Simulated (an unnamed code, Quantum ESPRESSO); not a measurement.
# Sr2SeS (invented, CuAu-ordered zincblende type): band edges in two programs, part 4 of 5

How far can the band-edge numbers of Sr2SeS (invented, CuAu-ordered zincblende type) be trusted? Compute them twice, with different programs.

Quantum ESPRESSO 7.5 and the unnamed code; DFT LDA, scalar-relativistic, plane waves, GBRV ultrasoft pseudopotentials (the session's first sound run).

So far. Step 4 (Effective masses, Quantum ESPRESSO): The refined gap is 2.596 eV, within a few meV of the value on the ground-state mesh. Step 6 (Deformation potentials, Quantum ESPRESSO): One per cent more volume, by uniform scaling, moves the gap of 2.60 eV by -19 meV.

## (7) Zone-centre phonons and dielectric response, Quantum ESPRESSO

Polar scattering is set by the two dielectric constants and the longitudinal optical modes, which linear response at the zone centre gives.

This step: DFT LDA, scalar-relativistic, plane waves, GBRV ultrasoft pseudopotentials (Quantum ESPRESSO 7.5).

File ph.in:

```
phonons
 &inputph
    prefix='x',
    outdir='./tmp',
    fildyn='g.dyn',
    tr2_ph=1.0d-16,
    epsil=.true.,
 /
0.000000000 0.000000000 0.000000000
```

File scf.in:

```
 &control
    calculation='scf',
    prefix='x',
    outdir='./tmp',
    pseudo_dir='./pseudo',
    tprnfor=.true.,
    tstress=.true.,
 /
 &system
    ibrav=0,
    nat=4,
    ntyp=3,
    ecutwfc=40.0,
    ecutrho=240.0,
    occupations='fixed',
    nbnd=18,
 /
 &electrons
    conv_thr=1.0d-12,
    mixing_beta=0.7,
    electron_maxstep=100,
 /
ATOMIC_SPECIES
 S      32.0600  S.upf
 Se     78.9710  Se.upf
 Sr     87.6200  Sr.upf
CELL_PARAMETERS angstrom
     4.695997704    0.000000000    0.000000000
     0.000000000    4.695997704    0.000000000
     0.000000000    0.000000000    6.643879119
ATOMIC_POSITIONS crystal
 S      0.000000000   0.000000000   0.000000000
 Se     0.500000000   0.500000000   0.500000000
 Sr     0.000000000   0.500000000   0.237916305
 Sr     0.500000000   0.000000000   0.762083695
K_POINTS automatic
 6 6 4 0 0 0
```

Launch:

```
> OMP_NUM_THREADS=1 mpirun -n 4 ph.x -nk 4 -in ph.in > ph.out
```

What it wrote:

```text
[banner, memory and clock lines left out]
Program PHONON v.7.5

     ./tmp/x.save/

     IMPORTANT: XC functional enforced from input :
     Exchange-correlation= PZ
                           (   1   1   0   0   0   0   0)
     Any further DFT definition will be discarded
     Please, verify this is what you really want

     G-vector sticks info

     Check: negative core charge=   -0.000003

     negative rho (up, down):  1.322E-01 0.000E+00
     Reading collected, re-writing distributed wavefunctions in ./tmp/

     Number and degeneracy of irreps per q-point
       N         xq(1)         xq(2)         xq(3)   N irreps
       1   0.000000000   0.000000000   0.000000000       8
        1   1   1   1   2   2   2   2

     Calculation of q =    0.0000000   0.0000000   0.0000000

     phonons

     bravais-lattice index     =            0
     lattice parameter (alat)  =       8.8741  a.u.
     unit-cell volume          =     988.7217 (a.u.)^3
     number of atoms/cell      =            4
     number of atomic types    =            3
     kinetic-energy cut-off    =      40.0000  Ry
     charge density cut-off    =     240.0000  Ry
     convergence threshold     =      1.0E-16
     beta                      =       0.7000
     number of iterations used =            4
     Exchange-correlation= PZ
                           (   1   1   0   0   0   0   0)

     celldm(1)=    8.87415  celldm(2)=    0.00000  celldm(3)=    0.00000
     celldm(4)=    0.00000  celldm(5)=    0.00000  celldm(6)=    0.00000

     crystal axes: (cart. coord. in units of alat)
               a(1) = (  1.0000  0.0000  0.0000 )
               a(2) = (  0.0000  1.0000  0.0000 )
               a(3) = (  0.0000  0.0000  1.4148 )

     reciprocal axes: (cart. coord. in units 2 pi/alat)
               b(1) = (  1.0000  0.0000  0.0000 )
               b(2) = (  0.0000  1.0000  0.0000 )
               b(3) = (  0.0000  0.0000  0.7068 )

     Atoms inside the unit cell:

     Cartesian axes

     site n.  atom      mass           positions (alat units)
        1  S      32.0600   tau(    1) = (    0.00000    0.00000    0.00000  )
        2  Se     78.9710   tau(    2) = (    0.50000    0.50000    0.70740  )
        3  Sr     87.6200   tau(    3) = (    0.00000    0.50000    0.33660  )
        4  Sr     87.6200   tau(    4) = (    0.50000    0.00000    1.07819  )

     Computing dynamical matrix for
                    q = (   0.0000000   0.0000000   0.0000000 )

      9 Sym.Ops. (with q -> -q+G )

     G cutoff =  478.7458  (  61997 G-vectors)     FFT grid: ( 45, 45, 64)
     G cutoff =  319.1639  (  33807 G-vectors)  smooth grid: ( 36, 36, 54)
     number of k points=    30
                       cart. coord. in units 2pi/alat
        k(    1) = (   0.0000000   0.0000000   0.0000000), wk =   0.0138889
        k(    2) = (   0.0000000   0.0000000   0.1767039), wk =   0.0277778
        k(    3) = (   0.0000000   0.0000000  -0.3534078), wk =   0.0138889
        k(    4) = (   0.0000000   0.1666667   0.0000000), wk =   0.0555556
        k(    5) = (   0.0000000   0.1666667   0.1767039), wk =   0.1111111
        k(    6) = (   0.0000000   0.1666667  -0.3534078), wk =   0.0555556
        k(    7) = (   0.0000000   0.3333333   0.0000000), wk =   0.0555556
        k(    8) = (   0.0000000   0.3333333   0.1767039), wk =   0.1111111
        k(    9) = (   0.0000000   0.3333333  -0.3534078), wk =   0.0555556
        k(   10) = (   0.0000000  -0.5000000   0.0000000), wk =   0.0277778
        k(   11) = (   0.0000000  -0.5000000   0.1767039), wk =   0.0555556
        k(   12) = (   0.0000000  -0.5000000  -0.3534078), wk =   0.0277778
        k(   13) = (   0.1666667   0.1666667   0.0000000), wk =   0.0555556
        k(   14) = (   0.1666667   0.1666667   0.1767039), wk =   0.1111111
        k(   15) = (   0.1666667   0.1666667  -0.3534078), wk =   0.0555556
        k(   16) = (   0.1666667   0.3333333   0.0000000), wk =   0.1111111
[...]
k(   23) = (   0.3333333   0.3333333   0.1767039), wk =   0.1111111
        k(   24) = (   0.3333333   0.3333333  -0.3534078), wk =   0.0555556
        k(   25) = (   0.3333333  -0.5000000   0.0000000), wk =   0.0555556
        k(   26) = (   0.3333333  -0.5000000   0.1767039), wk =   0.1111111
        k(   27) = (   0.3333333  -0.5000000  -0.3534078), wk =   0.0555556
        k(   28) = (  -0.5000000  -0.5000000   0.0000000), wk =   0.0138889
        k(   29) = (  -0.5000000  -0.5000000   0.1767039), wk =   0.0277778
        k(   30) = (  -0.5000000  -0.5000000  -0.3534078), wk =   0.0138889

     PseudoPot. # 1 for S  read from file:
     ./pseudo/S.upf
     Pseudo is Ultrasoft + core correction, Zval =  6.0
     Using radial grid of  907 points,  6 beta functions with:
                l(1) =   0
                l(2) =   0
                l(3) =   1
                l(4) =   1
                l(5) =   2
                l(6) =   2
     Q(r) pseudized with  8 coefficients,  rinner =    1.300   1.300   1.300
                                                       1.300   1.300

     PseudoPot. # 2 for Se read from file:
     ./pseudo/Se.upf
     Pseudo is Ultrasoft + core correction, Zval =  6.0
     Using radial grid of  877 points,  6 beta functions with:
                l(1) =   0
                l(2) =   0
                l(3) =   1
                l(4) =   1
                l(5) =   2
                l(6) =   2
     Q(r) pseudized with  8 coefficients,  rinner =    1.300   1.300   1.300
                                                       1.300   1.300

     PseudoPot. # 3 for Sr read from file:
     ./pseudo/Sr.upf
     Pseudo is Ultrasoft + core correction, Zval = 10.0
     Using radial grid of  883 points,  6 beta functions with:
                l(1) =   0
                l(2) =   0
                l(3) =   1
                l(4) =   1
                l(5) =   2
                l(6) =   2
     Q(r) pseudized with  6 coefficients,  rinner =    1.400   1.400   1.400
                                                       1.400   1.400

     Mode symmetry, D_2d (-42m) point group:

     Electric field:
     Dielectric constant
     Born effective charges as d Force / d E

     Atomic displacements:
     There are    8 irreducible representations

     Representation     1      1 modes -  To be done

     Representation     2      1 modes -  To be done

     Representation     3      1 modes -  To be done

     Representation     4      1 modes -  To be done

     Representation     5      2 modes -  To be done

     Representation     6      2 modes -  To be done

     Representation     7      2 modes -  To be done

     Representation     8      2 modes -  To be done

[...]
Ex  (        1.90036        0.00000        0.00000 )
      Ey  (       -0.00000        1.97676        0.00000 )
      Ez  (        0.00000        0.00000        1.94971 )
           atom    4  Sr    Mean Z*:        1.94227
      Ex  (        1.97676       -0.00000        0.00000 )
      Ey  (       -0.00000        1.90036        0.00000 )
      Ez  (        0.00000        0.00000        1.94971 )

          Effective charges Sum: Mean:       -0.00587
             -0.00593       -0.00000        0.00000
             -0.00000       -0.00593        0.00000
              0.00000        0.00000       -0.00576

          Effective charges (d Force / dE) in cartesian axis with asr applied:
           atom    1  S     Mean Z*:       -1.99231
      E*x (       -2.00817        0.00000        0.00000 )
      E*y (       -0.00000       -2.00817        0.00000 )
      E*z (        0.00000        0.00000       -1.96060 )
           atom    2  Se    Mean Z*:       -1.89517
      E*x (       -1.87191        0.00000        0.00000 )
      E*y (        0.00000       -1.87191        0.00000 )
      E*z (        0.00000        0.00000       -1.94170 )
           atom    3  Sr    Mean Z*:        1.94374
      E*x (        1.90184        0.00000        0.00000 )
      E*y (        0.00000        1.97824        0.00000 )
      E*z (        0.00000        0.00000        1.95115 )
           atom    4  Sr    Mean Z*:        1.94374
      E*x (        1.97824       -0.00000        0.00000 )
      E*y (        0.00000        1.90184        0.00000 )
      E*z (        0.00000        0.00000        1.95115 )

     Representation #   1 mode #   1

     Self-consistent Calculation

      thresh= 1.000E-02 alpha_mix =  0.700 |ddv_scf|^2 =  7.070E-06

      thresh= 2.659E-04 alpha_mix =  0.700 |ddv_scf|^2 =  4.910E-06

      thresh= 2.216E-04 alpha_mix =  0.700 |ddv_scf|^2 =  7.982E-08

      thresh= 2.825E-05 alpha_mix =  0.700 |ddv_scf|^2 =  4.054E-10

      thresh= 2.013E-06 alpha_mix =  0.700 |ddv_scf|^2 =  1.522E-10

      thresh= 1.234E-06 alpha_mix =  0.700 |ddv_scf|^2 =  1.062E-11

[...]
End of self-consistent calculation

     Convergence has been achieved

     Representation #   2 mode #   2

     Self-consistent Calculation

[...]
End of self-consistent calculation

     Convergence has been achieved

     Representation #   3 mode #   3

     Self-consistent Calculation

[...]
End of self-consistent calculation

     Convergence has been achieved

     Representation #   4 mode #   4

     Self-consistent Calculation

[...]
End of self-consistent calculation

     Convergence has been achieved

     Representation #   5 modes #   5   6

     Self-consistent Calculation

[...]
End of self-consistent calculation

     Convergence has been achieved

     Representation #   6 modes #   7   8

     Self-consistent Calculation

[...]
End of self-consistent calculation

     Convergence has been achieved

     Representation #   7 modes #   9  10

     Self-consistent Calculation

[...]
End of self-consistent calculation

     Convergence has been achieved

     Representation #   8 modes #  11  12

     Self-consistent Calculation

      thresh= 1.000E-02 alpha_mix =  0.700 |ddv_scf|^2 =  1.758E-07

      thresh= 4.193E-05 alpha_mix =  0.700 |ddv_scf|^2 =  6.299E-08

      thresh= 2.510E-05 alpha_mix =  0.700 |ddv_scf|^2 =  2.698E-10

      thresh= 1.642E-06 alpha_mix =  0.700 |ddv_scf|^2 =  2.074E-11

      thresh= 4.554E-07 alpha_mix =  0.700 |ddv_scf|^2 =  5.320E-13

      thresh= 7.294E-08 alpha_mix =  0.700 |ddv_scf|^2 =  3.259E-14

      thresh= 1.805E-08 alpha_mix =  0.700 |ddv_scf|^2 =  1.519E-15

      thresh= 3.897E-09 alpha_mix =  0.700 |ddv_scf|^2 =  7.287E-18

     End of self-consistent calculation

     Convergence has been achieved

     Number of q in the star =    1
     List of q in the star:
          1   0.000000000   0.000000000   0.000000000

          Dielectric constant in cartesian axis

          (       3.794895610      -0.000000000       0.000000000 )
          (      -0.000000000       3.794895610       0.000000000 )
          (       0.000000000       0.000000000       3.807790318 )

          Effective charges (d Force / dE) in cartesian axis without acoustic sum rule applied (asr)

           atom    1  S     Mean Z*:       -1.99378
      Ex  (       -2.00965        0.00000        0.00000 )
      Ey  (       -0.00000       -2.00965        0.00000 )
      Ez  (        0.00000        0.00000       -1.96204 )
           atom    2  Se    Mean Z*:       -1.89664
      Ex  (       -1.87339        0.00000        0.00000 )
      Ey  (        0.00000       -1.87339        0.00000 )
      Ez  (        0.00000        0.00000       -1.94314 )
           atom    3  Sr    Mean Z*:        1.94227
      Ex  (        1.90036        0.00000        0.00000 )
      Ey  (       -0.00000        1.97676        0.00000 )
      Ez  (        0.00000        0.00000        1.94971 )
           atom    4  Sr    Mean Z*:        1.94227
      Ex  (        1.97676       -0.00000        0.00000 )
      Ey  (       -0.00000        1.90036        0.00000 )
      Ez  (        0.00000        0.00000        1.94971 )

          Effective charges Sum: Mean:       -0.00587
             -0.00593       -0.00000        0.00000
             -0.00000       -0.00593        0.00000
              0.00000        0.00000       -0.00576

          Effective charges (d Force / dE) in cartesian axis with asr applied:
           atom    1  S     Mean Z*:       -1.99231
      E*x (       -2.00817        0.00000        0.00000 )
      E*y (       -0.00000       -2.00817        0.00000 )
      E*z (        0.00000        0.00000       -1.96060 )
           atom    2  Se    Mean Z*:       -1.89517
      E*x (       -1.87191        0.00000        0.00000 )
      E*y (        0.00000       -1.87191        0.00000 )
      E*z (        0.00000        0.00000       -1.94170 )
           atom    3  Sr    Mean Z*:        1.94374
      E*x (        1.90184        0.00000        0.00000 )
      E*y (        0.00000        1.97824        0.00000 )
      E*z (        0.00000        0.00000        1.95115 )
           atom    4  Sr    Mean Z*:        1.94374
      E*x (        1.97824       -0.00000        0.00000 )
      E*y (        0.00000        1.90184        0.00000 )
      E*z (        0.00000        0.00000        1.95115 )

     Diagonalizing the dynamical matrix

     q = (    0.000000000   0.000000000   0.000000000 )

 **************************************************************************
     freq (    1) =      -0.210718 [THz] =      -7.028787 [cm-1]
     freq (    2) =      -0.124638 [THz] =      -4.157477 [cm-1]
     freq (    3) =      -0.124638 [THz] =      -4.157477 [cm-1]
     freq (    4) =       1.684623 [THz] =      56.192967 [cm-1]
     freq (    5) =       1.684623 [THz] =      56.192967 [cm-1]
     freq (    6) =       4.616446 [THz] =     153.988053 [cm-1]
     freq (    7) =       4.804378 [THz] =     160.256813 [cm-1]
     freq (    8) =       4.975989 [THz] =     165.981110 [cm-1]
     freq (    9) =       4.975989 [THz] =     165.981110 [cm-1]
     freq (   10) =       6.725831 [THz] =     224.349558 [cm-1]
     freq (   11) =       6.725831 [THz] =     224.349558 [cm-1]
     freq (   12) =       6.760084 [THz] =     225.492140 [cm-1]
 **************************************************************************

     Mode symmetry, D_2d (-42m) point group:

     freq (   1-   1) =         -7.0  [cm-1]   --> B_2  X_3  W_2   I+R
     freq (   2-   3) =         -4.2  [cm-1]   --> E    X_5  W_3   I+R
     freq (   4-   5) =         56.2  [cm-1]   --> E    X_5  W_3   I+R
     freq (   6-   6) =        154.0  [cm-1]   --> A_1  X_1  W_1   R
     freq (   7-   7) =        160.3  [cm-1]   --> B_2  X_3  W_2   I+R
     freq (   8-   9) =        166.0  [cm-1]   --> E    X_5  W_3   I+R
     freq (  10-  11) =        224.3  [cm-1]   --> E    X_5  W_3   I+R
     freq (  12-  12) =        225.5  [cm-1]   --> B_2  X_3  W_2   I+R
```

ε∞:

```
3.79 0.00 0.00
0.00 3.79 0.00
0.00 0.00 3.81
```

Born charge (rows field, columns displacement), before the sum rule (e), principal values of the symmetric part by kind of site:

```csv
atom,atoms with these values,low,middle,high,mean
S1,1,-2.01,-2.01,-1.96,-1.99
Se2,1,-1.94,-1.87,-1.87,-1.90
Sr3,2,1.90,1.95,1.98,1.94
```

In full for Se2:

```
-1.87  0.00  0.00
 0.00 -1.87  0.00
 0.00  0.00 -1.94
```

Normalised displacements of the dynamical-matrix file; no sum rule. The modes at Γ (shares of kinetic energy by element, %) (negative means imaginary):

```csv
mode,frequency (cm⁻¹),symmetry,S %,Se %,Sr %
1,-7.0,B_2 X_3 W_2 I+R,11,28,61
2,-4.2,E X_5 W_3 I+R,11,28,61
3,-4.2,E X_5 W_3 I+R,11,28,61
4,56.2,E X_5 W_3 I+R,15,23,62
5,56.2,E X_5 W_3 I+R,15,23,62
6,154.0,A_1 X_1 W_1 R,0,0,100
7,160.3,B_2 X_3 W_2 I+R,4,72,24
8,166.0,E X_5 W_3 I+R,0,49,51
9,166.0,E X_5 W_3 I+R,0,49,51
10,224.3,E X_5 W_3 I+R,74,0,26
11,224.3,E X_5 W_3 I+R,74,0,26
12,225.5,B_2 X_3 W_2 I+R,85,0,15
```

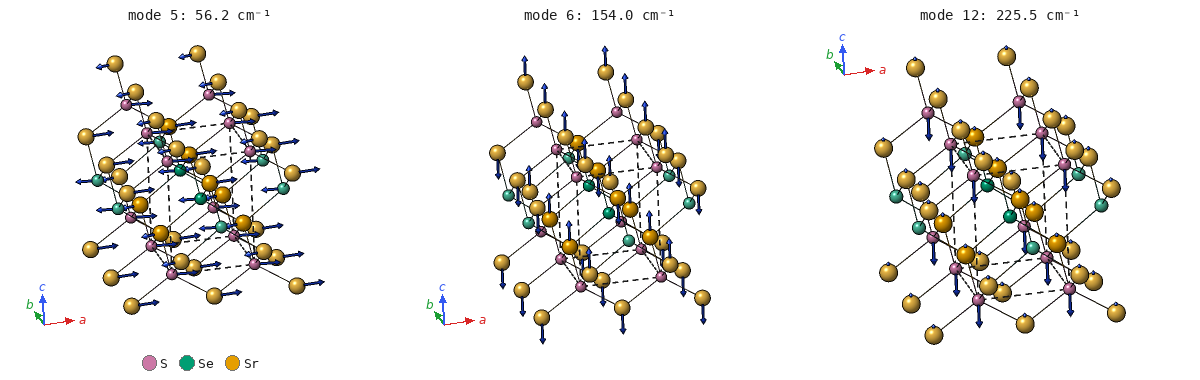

Displacement patterns of modes 5, 6 and 12 at Γ; arrows are exaggerated. 1×2×1 cells are drawn. Some periodic images of atoms are drawn too.

[end of part 4 of 5]

[Launcher and loader lines and one remark on files are left out of these logs.]

[Logs are printed without paths, hosts, clocks, repeated set-up lines and the standing remarks that a program may print on its own settings, such as how far it seeks lower states.]

[Hosts, paths, dates, database ids (printed as entryN), source tags and the programs' standing remarks are cut or masked in the printed files.]
